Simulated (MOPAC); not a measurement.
# C2H11BSi2 (SMILES BC(C)[SiH2][SiH3]): levels of theory compared

We compute a comparison of 3 runs (MNDO, PM6, PM7) of C2H11BSi2. 

Program for the calculation: MOPAC 23.2.5.

2 further runs of the same task are left out: 2 set aside as unsound or not needed.

### Step 1. Starting point

C2H11BSi2 has 16 atoms, charge 0, and is taken as a singlet. SMILES: `BC(C)[SiH2][SiH3]`. Geometry: a rough force-field guess. This is one conformer, not always the lowest.

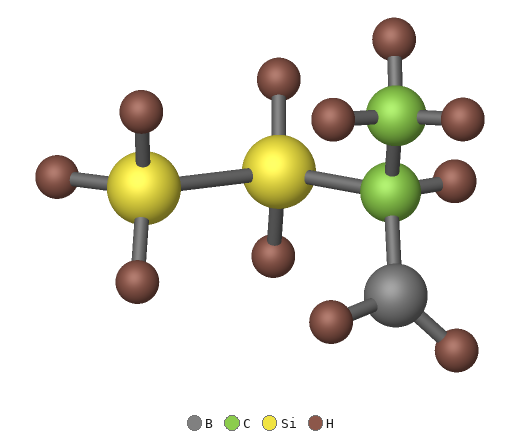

The structure, seen from a chosen angle (boron grey, carbon green, silicon yellow, hydrogen brown).

### Step 2. Energy and forces at MNDO (run 1)

Input file c2h11bsi2.mop:

```
MNDO 1SCF BONDS DISP GRADIENTS AUX(PRECISION=6) THREADS=1
C2H11BSi2

B -0.954900 1 -1.575700 1 -0.677900 1
C 0.313400 1 -0.664800 1 -0.897600 1
C 1.386700 1 -1.101000 1 0.052400 1
Si -0.009000 1 1.171200 1 -0.680500 1
Si -0.775300 1 1.599400 1 1.385500 1
H -1.556000 1 -1.522800 1 0.353600 1
H -1.398600 1 -2.184000 1 -1.573200 1
H 0.710400 1 -0.791400 1 -1.945400 1
H 1.686900 1 -2.150100 1 -0.072100 1
H 2.335500 1 -0.490700 1 -0.072800 1
H 1.087100 1 -0.988700 1 1.145100 1
H 1.142000 1 1.961800 1 -0.939300 1
H -1.184900 1 1.571600 1 -1.644500 1
H 0.257600 1 1.265800 1 2.375800 1
H -1.087000 1 3.024200 1 1.522000 1
H -1.976900 1 0.852700 1 1.713400 1
```

The run is started by

```bash
$ mopac c2h11bsi2.mop
```

c2h11bsi2.out:

```text
MOPAC v23.2.5
MNDO CALCULATION RESULTS
[...]
           Empirical Formula: C2 H11 B Si2  =    16 atoms
      MOLECULAR POINT GROUP   :   C1
[...]
     SCF FIELD WAS ACHIEVED
[...]
                              SUM =         21.15528 KCAL/MOL = FINAL HEAT OF FORMATION
          TOTAL ENERGY            =       -656.00655 EV
          ELECTRONIC ENERGY       =      -2710.37723 EV
          CORE-CORE REPULSION     =       2054.37068 EV
          COSMO AREA              =        162.50 SQUARE ANGSTROMS
          COSMO VOLUME            =        168.68 CUBIC ANGSTROMS
          GRADIENT NORM           =        134.10623          =       33.52656 PER ATOM
          IONIZATION POTENTIAL    =          9.496476 EV
          HOMO LUMO ENERGIES (EV) =         -9.496  0.167
          NO. OF FILLED LEVELS    =         15
          MOLECULAR WEIGHT        =        102.0899         POINT GROUP:  C1
[...]
                             CARTESIAN COORDINATES
   1    B       -0.954900000    -1.575700000    -0.677900000
   2    C        0.313400000    -0.664800000    -0.897600000
   3    C        1.386700000    -1.101000000     0.052400000
   4   Si       -0.009000000     1.171200000    -0.680500000
   5   Si       -0.775300000     1.599400000     1.385500000
   6    H       -1.556000000    -1.522800000     0.353600000
   7    H       -1.398600000    -2.184000000    -1.573200000
   8    H        0.710400000    -0.791400000    -1.945400000
   9    H        1.686900000    -2.150100000    -0.072100000
  10    H        2.335500000    -0.490700000    -0.072800000
  11    H        1.087100000    -0.988700000     1.145100000
  12    H        1.142000000     1.961800000    -0.939300000
  13    H       -1.184900000     1.571600000    -1.644500000
[...]
              NET ATOMIC CHARGES AND DIPOLE CONTRIBUTIONS
  ATOM NO.   TYPE          CHARGE      No. of ELECS.   s-Pop       p-Pop
    1          B           0.158042        2.8420     1.26014     1.58182
    2          C          -0.415247        4.4152     1.25241     3.16284
    3          C           0.062780        3.9372     1.21484     2.72238
    4         Si           0.850732        3.1493     1.10787     2.04140
    5         Si           1.025460        2.9745     1.12333     1.85121
    6          H          -0.065578        1.0656     1.06558
    7          H          -0.060259        1.0603     1.06026
    8          H           0.031529        0.9685     0.96847
    9          H          -0.005513        1.0055     1.00551
   10          H          -0.014432        1.0144     1.01443
   11          H          -0.014283        1.0143     1.01428
   12          H          -0.286826        1.2868     1.28683
[...]
 DIPOLE           X         Y         Z       TOTAL
 POINT-CHG.     0.350     0.656     0.155     0.760
 HYBRID         0.446    -0.544    -0.241     0.744
 SUM            0.796     0.112    -0.086     0.809
[...]
 * JOB ENDED NORMALLY *
[...]
```

Run time: 0.04 s. Hardware: 1 thread of Arm Neoverse N1, shared host.

### Step 3. Energy and forces at PM6 (run 2)

Input file calc.mop:

```
PM6 1SCF BONDS GRADIENTS DISP AUX(PRECISION=6) THREADS=1
C2H11BSi2, PM6

B     -0.954900 1    -1.575700 1    -0.677900 1
C      0.313400 1    -0.664800 1    -0.897600 1
C      1.386700 1    -1.101000 1     0.052400 1
Si    -0.009000 1     1.171200 1    -0.680500 1
Si    -0.775300 1     1.599400 1     1.385500 1
H     -1.556000 1    -1.522800 1     0.353600 1
H     -1.398600 1    -2.184000 1    -1.573200 1
H      0.710400 1    -0.791400 1    -1.945400 1
H      1.686900 1    -2.150100 1    -0.072100 1
H      2.335500 1    -0.490700 1    -0.072800 1
H      1.087100 1    -0.988700 1     1.145100 1
H      1.142000 1     1.961800 1    -0.939300 1
H     -1.184900 1     1.571600 1    -1.644500 1
H      0.257600 1     1.265800 1     2.375800 1
H     -1.087000 1     3.024200 1     1.522000 1
H     -1.976900 1     0.852700 1     1.713400 1
```

The run is started by

```bash
$ mopac calc.mop
```

calc.out (excerpt; [...] marks lines left out):

```text
MOPAC v23.2.5
PM6 CALCULATION RESULTS
[...]
           Empirical Formula: C2 H11 B Si2  =    16 atoms
      MOLECULAR POINT GROUP   :   C1
[...]
     SCF FIELD WAS ACHIEVED
[...]
                              SUM =         21.02611 KCAL/MOL = FINAL HEAT OF FORMATION
          TOTAL ENERGY            =       -594.56002 EV
          ELECTRONIC ENERGY       =      -2558.83229 EV
          CORE-CORE REPULSION     =       1964.27227 EV
          COSMO AREA              =        162.50 SQUARE ANGSTROMS
          COSMO VOLUME            =        168.68 CUBIC ANGSTROMS
          GRADIENT NORM           =        100.80187          =       25.20047 PER ATOM
          IONIZATION POTENTIAL    =          8.648033 EV
          HOMO LUMO ENERGIES (EV) =         -8.648 -0.127
          NO. OF FILLED LEVELS    =         15
          MOLECULAR WEIGHT        =        102.0899         POINT GROUP:  C1
[...]
                             CARTESIAN COORDINATES
   1    B       -0.954900000    -1.575700000    -0.677900000
   2    C        0.313400000    -0.664800000    -0.897600000
[...]
              NET ATOMIC CHARGES AND DIPOLE CONTRIBUTIONS
  ATOM NO.   TYPE          CHARGE      No. of ELECS.   s-Pop       p-Pop       d-Pop
    1          B           0.064767        2.9352     1.13686     1.79837
    2          C          -0.528794        4.5288     1.09962     3.42918
    3          C          -0.390004        4.3900     1.07085     3.31916
    4         Si           0.186205        3.8138     1.22263     2.07913     0.51204
    5         Si           0.076042        3.9240     1.23474     2.24194     0.44728
    6          H           0.032467        0.9675     0.96753
    7          H           0.024569        0.9754     0.97543
    8          H           0.174325        0.8257     0.82568
    9          H           0.139090        0.8609     0.86091
   10          H           0.143697        0.8563     0.85630
   11          H           0.149885        0.8501     0.85011
   12          H          -0.002523        1.0025     1.00252
[...]
 DIPOLE           X         Y         Z       TOTAL
 POINT-CHG.    -0.008     0.664     0.168     0.685
 HYBRID         1.016    -1.025    -0.366     1.489
 SUM            1.008    -0.361    -0.198     1.089
[...]
 * JOB ENDED NORMALLY *
[...]
```

It took 0.04 s on 1 thread of Arm Neoverse N1, shared host.

### Step 4. Energy and forces at PM7 (run 3)

Input file job.mop:

```
PM7 1SCF DISP GRADIENTS BONDS AUX(PRECISION=9) THREADS=1
C2H11BSi2, PM7

B -0.954900 1 -1.575700 1 -0.677900 1
C 0.313400 1 -0.664800 1 -0.897600 1
C 1.386700 1 -1.101000 1 0.052400 1
Si -0.009000 1 1.171200 1 -0.680500 1
Si -0.775300 1 1.599400 1 1.385500 1
H -1.556000 1 -1.522800 1 0.353600 1
H -1.398600 1 -2.184000 1 -1.573200 1
H 0.710400 1 -0.791400 1 -1.945400 1
H 1.686900 1 -2.150100 1 -0.072100 1
H 2.335500 1 -0.490700 1 -0.072800 1
H 1.087100 1 -0.988700 1 1.145100 1
H 1.142000 1 1.961800 1 -0.939300 1
H -1.184900 1 1.571600 1 -1.644500 1
H 0.257600 1 1.265800 1 2.375800 1
H -1.087000 1 3.024200 1 1.522000 1
H -1.976900 1 0.852700 1 1.713400 1
```

The run is started by

```bash
$ mopac job.mop
```

job.out (excerpt; [...] marks lines left out):

```text
MOPAC v23.2.5
PM7 CALCULATION RESULTS
[...]
           Empirical Formula: C2 H11 B Si2  =    16 atoms
      MOLECULAR POINT GROUP   :   C1
[...]
     SCF FIELD WAS ACHIEVED
[...]
                              SUM =         16.06474 KCAL/MOL = FINAL HEAT OF FORMATION
          TOTAL ENERGY            =       -652.19433 EV
          ELECTRONIC ENERGY       =      -2688.23211 EV
          CORE-CORE REPULSION     =       2036.03777 EV
          COSMO AREA              =        162.50 SQUARE ANGSTROMS
          COSMO VOLUME            =        168.68 CUBIC ANGSTROMS
          GRADIENT NORM           =         99.35685          =       24.83921 PER ATOM
          IONIZATION POTENTIAL    =         10.324316 EV
          HOMO LUMO ENERGIES (EV) =        -10.324 -0.428
          NO. OF FILLED LEVELS    =         15
          MOLECULAR WEIGHT        =        102.0899         POINT GROUP:  C1
[...]
                             CARTESIAN COORDINATES
   1    B       -0.954900000    -1.575700000    -0.677900000
   2    C        0.313400000    -0.664800000    -0.897600000
[...]
              NET ATOMIC CHARGES AND DIPOLE CONTRIBUTIONS
  ATOM NO.   TYPE          CHARGE      No. of ELECS.   s-Pop       p-Pop       d-Pop
    1          B           0.030171        2.9698     0.78879     2.18104
    2          C          -0.416862        4.4169     1.06014     3.35672
    3          C          -0.404290        4.4043     1.04261     3.36168
    4         Si          -0.018121        4.0181     0.87060     2.99994     0.14758
    5         Si          -0.053666        4.0537     0.90900     3.04374     0.10093
    6          H           0.048206        0.9518     0.95179
    7          H           0.046123        0.9539     0.95388
    8          H           0.164147        0.8359     0.83585
    9          H           0.139144        0.8609     0.86086
   10          H           0.149198        0.8508     0.85080
   11          H           0.149778        0.8502     0.85022
   12          H           0.037646        0.9624     0.96235
[...]
 DIPOLE           X         Y         Z       TOTAL
 POINT-CHG.    -0.234     0.160     0.271     0.392
 HYBRID         0.953    -0.734    -0.237     1.227
 SUM            0.719    -0.574     0.034     0.921
[...]
 * JOB ENDED NORMALLY *
[...]
```

Wall time 0.04 s (1 thread of Arm Neoverse N1, shared host).

### Step 5. All runs side by side

| run | level | heat of formation (kcal/mol) | dipole moment (D) | HOMO energy (eV) | LUMO energy (eV) | wall time |
| --- | --- | --- | --- | --- | --- | --- |
| 1 | MNDO | 21.16 | 0.81 | -9.50 | 0.17 | 0.04 s |
| 2 | PM6 | 21.03 | 1.09 | -8.65 | -0.13 | 0.04 s |
| 3 | PM7 | 16.06 | 0.92 | -10.32 | -0.43 | 0.04 s |

### Step 6. Outcome

| quantity | value |
| --- | --- |
| run 3: total energy | -23.96770 Eh |
| run 3: dipole moment | 0.92 D |
| run 3: HOMO energy | -10.32 eV |
| run 3: LUMO energy | -0.43 eV |
| run 3: HOMO–LUMO gap | 9.90 eV |
| run 3: dispersion energy | -3.32 kJ/mol |
| run 3: heat of formation at this unrelaxed shape | 16.1 kcal/mol |
| run 3: largest force on an atom | 2.806 eV/Å |

**Reading.** The dipole moment (its size) runs from 0.81 D (MNDO) to 1.09 D (PM6). The HOMO–LUMO gap runs from 8.52 eV (PM6) to 9.90 eV (PM7). Force-field and semi-empirical energies have zeros of their own, so their totals don't compare. All runs together took 0.12 s, the longest 0.04 s.
